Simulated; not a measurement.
# Ag3As: a trial structure relaxed

The task: take a trial cell of Ag3As to zero force and stress.

Computed with an electronic-structure code (DFT PBE, scalar-relativistic, plane waves, PAW, unless a step's input says otherwise).

### 1 The system as given

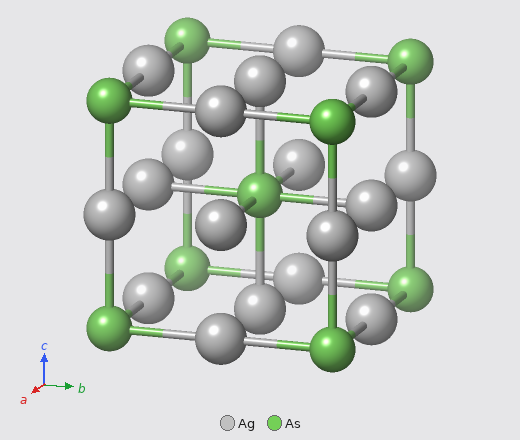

The starting structure, seen slightly off an axis (silver light grey, arsenic green). Atoms on the faces are drawn again on the opposite ones. The cell drawn here is the conventional one.

Coordinates:

```
CELL_PARAMETERS angstrom
-2.71515 2.71515 2.71515
2.71515 -2.71515 2.71515
2.71515 2.71515 -2.71515
ATOMIC_POSITIONS crystal
Ag 0.00000 0.50000 0.50000
Ag 0.50000 0.00000 0.50000
Ag 0.50000 0.50000 0.00000
As 0.00000 0.00000 0.00000
```

A structure generator made this guess: random cell by space group and Wyckoff sites (Im-3m, No. 229). The dimensions are guesses.

### 2 A first look at the guess

Contents of input.yaml:

```yaml
crystal:
  lattice:
    - [-2.7151474, 2.7151474, 2.7151474]
    - [2.7151474, -2.7151474, 2.7151474]
    - [2.7151474, 2.7151474, -2.7151474]
  atoms:
    - { symbol: Ag, position: [0.0, 0.5, 0.5] }
    - { symbol: Ag, position: [0.5, 0.0, 0.5] }
    - { symbol: Ag, position: [0.5, 0.5, 0.0] }
    - { symbol: As, position: [0.0, 0.0, 0.0] }
basis:
  ecutwfc: 420
kpoints:
  mp_grid: { grid: [4, 4, 4] }
hamiltonian:
  xc: pbe
scf:
  occupations: { method: gaussian, width: 0.1 }
  lower_state_search: "off"
output:
  forces: true
  stress: true
  eigenvalues: true
```

Launch:

```sh
$ dft run input.yaml --threads 1 --pin off --max-ram 2048MiB --backend cpu --events-out ev --progress --plain --runs-dir out
```

The log of the run, shortened:

```text
Warning: RAYON_NUM_THREADS=1 ignored (pool sized by the plan → 1); use --threads N
[...]
Pseudopotentials: kind: paw
Pseudopotential: Ag, paw, valence charge 19, recommended cutoff 420 eV (normal), Ag.paw
Pseudopotential: As, paw, valence charge 15, recommended cutoff 420 eV (normal), As.paw
Functional definition: PBE
[...]
Crystal: 4 atoms, lattice volume = 80.065 Å³
Basis set: ecut = 420 eV, 1553 PW (Γ), exchange–correlation on 64×64×64 points (8 copies of the dense FFT grid, shifted against one another)
Bands: 44, of which v1, the nominal top of the filled ones, is band 36 counted from 1 (35 counted from 0)
Symmetry: 48 space group operations
Space group: Im-3m (ITA 229), of the structure as read, at distance tolerance 4.3e-5 Å
k-points: 8 of 64
[...]
SCF iter   1: F=—  HF=-27626.781220 eV  |F-HF|=—  |Δ(HF+E_count)|=         —  Δρ=3.63e-3  dr2=1.58e-2  ethr=1.77e-3  ⟨swp⟩=5.4  Hψ=1151  notcnv=0  defer=1
[...]
SCF iter   7: F=-27626.779067 eV  HF=-27626.779067 eV  |F-HF|=4.15e-9  |Δ(HF+E_count)|=   1.29e-7  Δρ=2.95e-6  dr2=4.40e-9  ethr=1.39e-10  ⟨swp⟩=6.6  Hψ=1274  notcnv=0
[...]
SCF converged after 7 iterations
Free energy (F): -27626.779067 eV
[...]
E sigma→0 (E₀):  -27626.776811 eV
Entropy (-TS):   -0.004512 eV (-1.128 meV/atom)
Fermi energy:    13.252357 eV
[...]
--- Forces (eV/Å), atoms counted from 1 ---
  atom   1  Ag     0.00000000    -0.00000000     0.00000000
  atom   2  Ag     0.00000000     0.00000000    -0.00000000
  atom   3  Ag     0.00000000    -0.00000000     0.00000000
  atom   4  As    -0.00000000     0.00000000     0.00000000
[...]
--- Stress (GPa, compression-positive) ---
        1.568489      -0.000000      -0.000000
        0.000000       1.568489       0.000000
        0.000000       0.000000       1.568489
  P = ⅓ Tr σ = 1.5685 GPa (15.685 kbar)
--- Band table (eV; the first three rows and the last of 8) ---
[...]
```

Wall time 0.86 s (1 thread of Intel Xeon 6975P-C (Granite Rapids), shared host); peak memory 0.38 GiB.

Read-out: pressure 1.6 GPa, largest force 0.00 eV/Å, gap on this mesh none (metal). A cheap, loose relaxation comes first.

### 3 A loose first relaxation

input.yaml, as its differences from that of step 2:

```diff
@@ -23 +23,6 @@
   eigenvalues: true
+relax:
+  adjacent_minimum: "off"
+  f_tol: 0.04
+  max_steps: 70
+  cell: { stress_tol: 0.4 }
```

Launch:

```sh
$ dft run input.yaml --threads 1 --pin off --max-ram 2048MiB --backend cpu --events-out ev --progress --plain --runs-dir out
```

The log of the run:

```text
Warning: RAYON_NUM_THREADS=1 ignored (pool sized by the plan → 1); use --threads N
Engine: dft, x86_64-unknown-linux-gnu
[... 4 set-up lines as earlier in the session ...]
  parameter kappa = 0.804
  parameter beta = 0.06672455060314922
  exchange = pbe_x(kappa = kappa, mu = beta*pi^2/3)
  correlation = pbe_c(beta = beta)
Crystal: 4 atoms, lattice volume = 80.065 Å³
Basis set: ecut = 420 eV, 1553 PW (Γ), exchange–correlation on 64×64×64 points (8 copies of the dense FFT grid, shifted against one another)
Bands: 44, of which v1, the nominal top of the filled ones, is band 36 counted from 1 (35 counted from 0)
[... 2 set-up lines as earlier in the session ...]
k-points: 8 of 64
Non-local potential: Ag, projectors of the file, l = 0: 3, l = 1: 2, l = 2: 2, l = 3: 1
Non-local potential: As, projectors of the file, l = 0: 2, l = 1: 2, l = 2: 3, l = 3: 1
PAW form: soft (Blöchl's): semilocal exchange-correlation on the pseudo side does not see the compensation charge
PAW one-centre angular grid: Ag, 590 points (default); XC on 64 Gauss nodes
PAW one-centre angular grid: As, 590 points (default); XC on 64 Gauss nodes
Initial density: superposition of atomic densities (neutral atoms: chi_scale 0, normalization atom), corrected by the library's trained network
Initial wavefunctions: pseudopotential atomic-orbital guess
Functional: x = pbe(κ = 0.804, μ = 0.2195149727645171), c = pbe(β = 0.06672455060314922)
SCF iter   1: F=—  HF=-27626.781220 eV  |F-HF|=—  |Δ(HF+E_count)|=         —  Δρ=3.63e-3  dr2=1.58e-2  ethr=1.77e-3  ⟨swp⟩=5.4  Hψ=1151  notcnv=0  defer=1
preconditioner: auto → Resta (q_TF=auto, 2.680 Å⁻¹)  ε∞=7.4  [insulator: Δε(μ)=0.726 eV  Ē_g=10.080 eV  σ=0.100 eV  W_gap=0.94  n_scr=18 (ndim 8)  ℏωp=25.6 eV  f_vac=0.004  D(μ)=0.95/eV (n_scr^D=0)  ε∞_Penn≈7.4]
SCF iter   2: F=—  HF=-27626.779511 eV  |F-HF|=—  |Δ(HF+E_count)|=   1.71e-3  Δρ=1.28e-3  dr2=1.66e-3  ethr=2.20e-5  ⟨swp⟩=2.1  Hψ=527  notcnv=0  defer=2
SCF iter   3: F=—  HF=-27626.779098 eV  |F-HF|=—  |Δ(HF+E_count)|=   4.14e-4  Δρ=5.04e-4  dr2=2.40e-4  ethr=2.30e-6  ⟨swp⟩=2.2  Hψ=453  notcnv=0  defer=2
SCF iter   4: F=—  HF=-27626.779085 eV  |F-HF|=—  |Δ(HF+E_count)|=   1.30e-5  Δρ=1.46e-4  dr2=1.64e-5  ethr=3.33e-7  ⟨swp⟩=2.4  Hψ=477  notcnv=0  defer=2
SCF iter   5: F=—  HF=-27626.779066 eV  |F-HF|=—  |Δ(HF+E_count)|=   1.83e-5  Δρ=5.75e-5  dr2=2.43e-6  ethr=2.28e-8  ⟨swp⟩=2.0  Hψ=504  notcnv=0  defer=2
SCF iter   6: F=—  HF=-27626.779067 eV  |F-HF|=—  |Δ(HF+E_count)|=   7.76e-7  Δρ=2.01e-5  dr2=2.54e-7  ethr=3.38e-9  ⟨swp⟩=2.0  Hψ=522  notcnv=0  defer=2
SCF iter   7: F=-27626.779067 eV  HF=-27626.779067 eV  |F-HF|=4.14e-9  |Δ(HF+E_count)|=   1.29e-7  Δρ=2.95e-6  dr2=4.41e-9  ethr=1.39e-10  ⟨swp⟩=8.1  Hψ=1444  notcnv=0
SCF 1 converged in 7 iterations: F = -27626.779067 eV  dr2 = 4.41e-9
relax step   1: F+E_penalty+E_count = -27626.77906725 eV  Δ(F+E_penalty+E_count) = +0.000e0 eV  max|allowed force component| = 1.545e-28 eV/Å  Δτ_max = 0.0000 Å  P = +1.568 GPa  Ω = 80.065 Å³  (7 SCF iters, dr2 threshold 1.00e-7 eV, accepted)
Crystal: 4 atoms, lattice volume = 82.499 Å³
Basis set: ecut = 420 eV, 1601 PW (Γ), exchange–correlation on 64×64×64 points (8 copies of the dense FFT grid, shifted against one another)
Initial density: handed on by an earlier stage of this run
Initial wavefunctions: those handed on with the density
iter 1 solved again at ethr=7.92e-6 eV; its pass at ethr=3.10e-3 eV (dr2=5.71e-3 eV) is discarded
SCF iter   1: F=—  HF=-27626.786154 eV  |F-HF|=—  |Δ(HF+E_count)|=         —  Δρ=2.32e-3  dr2=6.03e-3  ethr=7.92e-6  ⟨swp⟩=1.6  Hψ=1500  notcnv=0
preconditioner: auto → Resta (q_TF=auto, 2.667 Å⁻¹)  ε∞=7.4  [insulator: Δε(μ)=0.617 eV  Ē_g=9.952 eV  σ=0.100 eV  W_gap=0.93  n_scr=18 (ndim 8)  ℏωp=25.2 eV  f_vac=0.003  D(μ)=0.88/eV (n_scr^D=0)  ε∞_Penn≈7.4]
SCF iter   2: F=—  HF=-27626.784670 eV  |F-HF|=—  |Δ(HF+E_count)|=   1.48e-3  Δρ=7.60e-4  dr2=4.06e-4  ethr=7.92e-6  ⟨swp⟩=2.0  Hψ=477  notcnv=0
SCF iter   3: F=—  HF=-27626.784595 eV  |F-HF|=—  |Δ(HF+E_count)|=   7.52e-5  Δρ=3.81e-4  dr2=8.66e-5  ethr=5.64e-7  ⟨swp⟩=1.2  Hψ=355  notcnv=0
SCF iter   4: F=—  HF=-27626.784573 eV  |F-HF|=—  |Δ(HF+E_count)|=   2.14e-5  Δρ=6.96e-5  dr2=3.93e-6  ethr=1.20e-7  ⟨swp⟩=2.6  Hψ=600  notcnv=0
SCF iter   5: F=—  HF=-27626.784572 eV  |F-HF|=—  |Δ(HF+E_count)|=   1.06e-6  Δρ=3.05e-5  dr2=5.97e-7  ethr=5.56e-10  ⟨swp⟩=6.1  Hψ=1528  notcnv=0
SCF iter   6: F=-27626.784572 eV  HF=-27626.784572 eV  |F-HF|=1.90e-8  |Δ(HF+E_count)|=   9.59e-8  Δρ=8.71e-6  dr2=6.58e-8  ethr=5.56e-10  ⟨swp⟩=4.2  Hψ=1034  notcnv=0
SCF 2 converged in 6 iterations: F = -27626.784572 eV  dr2 = 6.58e-8
relax step   2: F+E_penalty+E_count = -27626.78457242 eV  Δ(F+E_penalty+E_count) = -5.505e-3 eV  max|allowed force component| = 4.063e-29 eV/Å  Δτ_max = 0.0000 Å  P = -0.665 GPa  Ω = 82.499 Å³  energy of the carried Pulay correction = -8.103e-4 eV  (6 SCF iters, dr2 threshold 4.00e-7 eV, accepted)
Crystal: 4 atoms, lattice volume = 81.758 Å³
iter 1 solved again at ethr=3.77e-7 eV; its pass at ethr=3.10e-3 eV (dr2=2.71e-4 eV) is discarded
SCF iter   1: F=—  HF=-27626.786571 eV  |F-HF|=—  |Δ(HF+E_count)|=         —  Δρ=6.97e-4  dr2=5.26e-4  ethr=3.77e-7  ⟨swp⟩=2.1  Hψ=1451  notcnv=0
eigensolver tolerance schedule calibrated: the retry pair's looser diagonalisation under-reported the residual by θ = 0.48 (0.12/decade); ethr = c·dr2/N_el runs at the constant in force after the calibration composes with the one it found (an armed cap, an earlier calibration), c = 6.5e-2
preconditioner: auto → Resta (q_TF=auto, 2.671 Å⁻¹)  ε∞=7.4  [insulator: Δε(μ)=0.662 eV  Ē_g=9.974 eV  σ=0.100 eV  W_gap=0.93  n_scr=18 (ndim 8)  ℏωp=25.3 eV  f_vac=0.002  D(μ)=0.91/eV (n_scr^D=0)  ε∞_Penn≈7.4]
SCF iter   2: F=—  HF=-27626.786444 eV  |F-HF|=—  |Δ(HF+E_count)|=   1.27e-4  Δρ=2.26e-4  dr2=3.31e-5  ethr=3.77e-7  ⟨swp⟩=2.0  Hψ=495  notcnv=0
SCF iter   3: F=—  HF=-27626.786441 eV  |F-HF|=—  |Δ(HF+E_count)|=   3.06e-6  Δρ=1.13e-4  dr2=7.39e-6  ethr=3.01e-8  ⟨swp⟩=2.2  Hψ=544  notcnv=0
SCF iter   4: F=-27626.786440 eV  HF=-27626.786440 eV  |F-HF|=1.75e-7  |Δ(HF+E_count)|=   8.30e-7  Δρ=1.94e-5  dr2=2.80e-7  ethr=3.64e-10  ⟨swp⟩=3.5  Hψ=1451  notcnv=0
SCF 3 converged in 4 iterations: F = -27626.786440 eV  dr2 = 2.80e-7
relax step   3: F+E_penalty+E_count = -27626.78643965 eV  Δ(F+E_penalty+E_count) = -1.867e-3 eV  max|allowed force component| = 1.436e-28 eV/Å  Δτ_max = 0.0000 Å  P = -0.030 GPa  Ω = 81.758 Å³  energy of the carried Pulay correction = -5.664e-4 eV  (4 SCF iters, dr2 threshold 4.00e-7 eV, accepted)
Initial wavefunctions: pseudopotential atomic-orbital guess (no wavefunctions were taken with the density)
iter 1 solved again at ethr=1.58e-8 eV; its pass at ethr=3.10e-3 eV (dr2=1.13e-5 eV) is discarded
SCF iter   1: F=—  HF=-27626.786987 eV  |F-HF|=—  |Δ(HF+E_count)|=         —  Δρ=5.36e-5  dr2=5.37e-7  ethr=1.58e-8  ⟨swp⟩=3.1  Hψ=2054  notcnv=0
preconditioner: auto → Resta (q_TF=auto, 2.671 Å⁻¹)  ε∞=7.4  [insulator: Δε(μ)=0.655 eV  Ē_g=9.982 eV  σ=0.100 eV  W_gap=0.93  n_scr=18 (ndim 8)  ℏωp=25.3 eV  f_vac=0.002  D(μ)=0.90/eV (n_scr^D=0)  ε∞_Penn≈7.4]
SCF iter   2: F=—  HF=-27626.786987 eV  |F-HF|=—  |Δ(HF+E_count)|=   4.40e-8  Δρ=2.88e-5  dr2=1.49e-7  ethr=7.46e-10  ⟨swp⟩=2.0  Hψ=542  notcnv=0
SCF iter   3: F=—  HF=-27626.786987 eV  |F-HF|=—  |Δ(HF+E_count)|=   1.77e-7  Δρ=1.10e-5  dr2=2.89e-8  ethr=2.08e-10  ⟨swp⟩=1.1  Hψ=353  notcnv=0
SCF iter   4: F=—  HF=-27626.786987 eV  |F-HF|=—  |Δ(HF+E_count)|=   2.77e-8  Δρ=1.48e-6  dr2=2.83e-9  ethr=4.02e-11  ⟨swp⟩=2.5  Hψ=527  notcnv=0
SCF iter   5: F=-27626.786987 eV  HF=-27626.786987 eV  |F-HF|=2.33e-10  |Δ(HF+E_count)|=  4.00e-10  Δρ=9.91e-7  dr2=6.66e-10  ethr=3.56e-12  ⟨swp⟩=4.2  Hψ=1063  notcnv=0
SCF 4 converged in 5 iterations: F = -27626.786987 eV  dr2 = 6.66e-10
relax step   4: F+E_penalty+E_count = -27626.78698729 eV  Δ(F+E_penalty+E_count) = -5.476e-4 eV  max|allowed force component| = 2.521e-28 eV/Å  Δτ_max = 0.0000 Å  P = -0.037 GPa  Ω = 81.758 Å³  stress off target by 3.68e-2 GPa  SCF on the basis re-selected at this cell (its energy is not comparable with the rows above)  (5 SCF iters)
basis re-selected at this cell: Δ(F+E_penalty+E_count) = -5.476e-4 eV, ΔP = -0.006 GPa vs the last step (what re-selecting the basis moved, of the pressure what is left beyond the Pulay correction that the steps carried, after the strain that the cell walked since its last selection, with what the two solves' SCF thresholds leave and, on support functions, any second-order correction that the steps lacked; it is no measure of the basis error at this ecutwfc). This SCF's stress stands 3.68e-2 GPa from its target on what of the cell is left free (relax.cell.stress_tol is 4.00e-1 GPa) and its largest allowed force component is 2.52e-28 eV/Å (relax.f_tol is 4.00e-2 eV/Å): within both
SCF converged after 5 iterations
Free energy (F): -27626.786987 eV
Harris-Foulkes:  -27626.786987 eV  (|F-HF|=2.33e-10)
Internal energy: -27626.782483 eV  (E = F + TS)
E sigma→0 (E₀):  -27626.784735 eV
Entropy (-TS):   -0.004504 eV (-1.126 meV/atom)
Fermi energy:    12.855359 eV
--- Per-component energies (eV) ---
  E_band       = -1133.920387
  E_kinetic    = 1683.368523
  E_local      = -9351.342936  (includes V_loc(G=0)·N_el)
  E_nonlocal   = -429.617191
  E_hartree    = 4374.720074
  E_xc         = -631.937485
  E_vxc        = -781.358301  (∫ρ·V_xc dr)
  E_paw        = -13542.238675  (= ΣΔE_a)
  E_vpaw       = -1004.410943  (= ΣTr[D̂ρ^β])
  E_aug_tail   = 0.000930  (compensation charges beyond the density's cutoff)
  E_ewald      = -9729.735722
  E_smearing   = -0.004504  (= −TS)
  E_closure    = 0.000000  (closes the sum)
  Σ components = -27626.786987   (vs F -27626.786987, Δ=0.00e0)
--- Forces (eV/Å), atoms counted from 1 ---
  atom   1  Ag    -0.00000000    -0.00000000    -0.00000000
  atom   2  Ag     0.00000000    -0.00000000     0.00000000
  atom   3  Ag     0.00000000    -0.00000000     0.00000000
  atom   4  As    -0.00000000     0.00000000     0.00000000
  max |Σ_I F_I| component: 5.11e-28 eV/Å
--- Stress (GPa, compression-positive) ---
       -0.036845       0.000000       0.000000
        0.000000      -0.036845       0.000000
        0.000000       0.000000      -0.036845
  P = ⅓ Tr σ = -0.0368 GPa (-0.368 kbar)
--- Band table (eV; the first three rows and the last of 8) ---
  k-point 0: bands = ["-78.9296", "-78.9105", "-78.9105", "-42.4876", "-42.4876", "-42.4876", "-42.3877", "-42.3877", "-42.3877", "-42.3273", "-42.3273", "-42.3273", "-22.4224", "-22.4224", "-22.4148", "-22.4148", "-22.4148", "1.8311", "7.2310", "7.2310", "7.3936", "7.4401", "7.4401", "7.4401", "9.1647", "9.1647", "9.1647", "9.2260", "9.2260", "9.6816", "9.6816", "9.6816", "10.7168", "11.7118", "11.7118", "11.7118", "12.0692", "16.6156", "16.6156", "16.6156", "19.0011", "19.0011", "20.6302", "20.6302"]
  k-point 1: bands = ["-78.9271", "-78.9129", "-78.9105", "-42.4876", "-42.4647", "-42.4643", "-42.3886", "-42.3876", "-42.3871", "-42.3506", "-42.3502", "-42.3280", "-22.4223", "-22.4220", "-22.4148", "-22.4148", "-22.4147", "2.1325", "7.2903", "7.5001", "7.5013", "7.5260", "7.7037", "7.8177", "8.5016", "8.7622", "8.9819", "9.0025", "9.0664", "9.3992", "9.5645", "9.5907", "10.0577", "10.0847", "11.9005", "12.7519", "13.4390", "15.4377", "15.8925", "16.7143", "20.0730", "21.0370", "21.3690", "22.1872"]
  k-point 2: bands = ["-78.9232", "-78.9168", "-78.9105", "-42.4877", "-42.4115", "-42.4097", "-42.4086", "-42.4085", "-42.3864", "-42.3853", "-42.3834", "-42.3286", "-22.4222", "-22.4215", "-22.4148", "-22.4147", "-22.4146", "2.4918", "7.2585", "7.4033", "7.5745", "7.7935", "8.2198", "8.4950", "8.5391", "8.5398", "8.5832", "8.6096", "8.8048", "8.8860", "9.4260", "9.4547", "9.5101", "9.5459", "12.0501", "12.0598", "13.4302", "15.3866", "17.9650", "18.1346", "19.1013", "19.2868", "23.2436", "23.2872"]
  k-point 7: bands = ["-78.9231", "-78.9231", "-78.9043", "-42.4891", "-42.4891", "-42.4891", "-42.3852", "-42.3852", "-42.3852", "-42.3285", "-42.3285", "-42.3285", "-22.4225", "-22.4225", "-22.4147", "-22.4147", "-22.4147", "2.3274", "7.2528", "7.4354", "7.4354", "7.8693", "7.8693", "7.8693", "8.9924", "8.9924", "8.9924", "9.4667", "9.4667", "9.6880", "9.6880", "9.6880", "9.9744", "9.9744", "9.9744", "10.2946", "13.4072", "13.4072", "17.6839", "17.6839", "17.6839", "22.6918", "22.9970", "24.1945"]
--- Relaxed structure (3 steps of the walk, 3 accepted, 1 SCFs on fresh bases) ---
  F+E_penalty+E_count = -27626.78698729 eV   max|allowed force component| = 2.521e-28 eV/Å   (the final SCF, on the basis selected at the relaxed cell)
  cell:  # Å, volume = 81.7582 Å³
    - [-2.7341586369638446, 2.7341586369638446, 2.7341586369638446]
    - [2.7341586369638446, -2.7341586369638446, 2.7341586369638446]
    - [2.7341586369638446, 2.7341586369638446, -2.7341586369638446]
  atoms:
    - { symbol: Ag, position: [-5.9441420506537255e-36, 0.49999999999999994, 0.49999999999999994] }
    - { symbol: Ag, position: [0.49999999999999994, -1.3325824517803086e-34, 0.49999999999999994] }
    - { symbol: Ag, position: [0.49999999999999994, 0.49999999999999994, -1.8876905781631462e-34] }
    - { symbol: As, position: [-2.882337507729651e-34, 6.371021109759409e-34, 4.8473052390934e-34] }
```

It took 3.5 s on 1 thread of Intel Xeon 6975P-C (Granite Rapids), shared host; peak memory 0.4 GiB.

Relaxation path:

```csv
step,E - E(step 1) (eV/cell),largest force component (eV/Å),pressure (GPa),volume (Å³)
1,0.0000,0.0000,1.57,80.06
2,-0.0055,0.0000,-0.67,82.50
3,-0.0074,0.0000,-0.03,81.76
4,-0.0079,0.0000,-0.04,81.76
```

Step 1 is the start. Step 4 repeats the geometry before it on a plane-wave basis chosen anew for that cell, so its energy need not be comparable with the rows above.

Lengths and angles in the start's conventional setting:

|  | before | after | change |
| --- | --- | --- | --- |
| a (Å) | 5.430 | 5.468 | +0.7 % |
| b (Å) | 5.430 | 5.468 | +0.7 % |
| c (Å) | 5.430 | 5.468 | +0.7 % |
| volume (Å³/atom) | 20.02 | 20.44 | +2.1 % |
| shortest distance (Å) | 2.715 | 2.734 | +0.7 % |
| space group (0.01 Å) | Im-3m | Im-3m | same |

Forces and stress were held to the start's 48 operations: a distortion of lower symmetry was not tested.

(Part 1 of 2 ends here.)
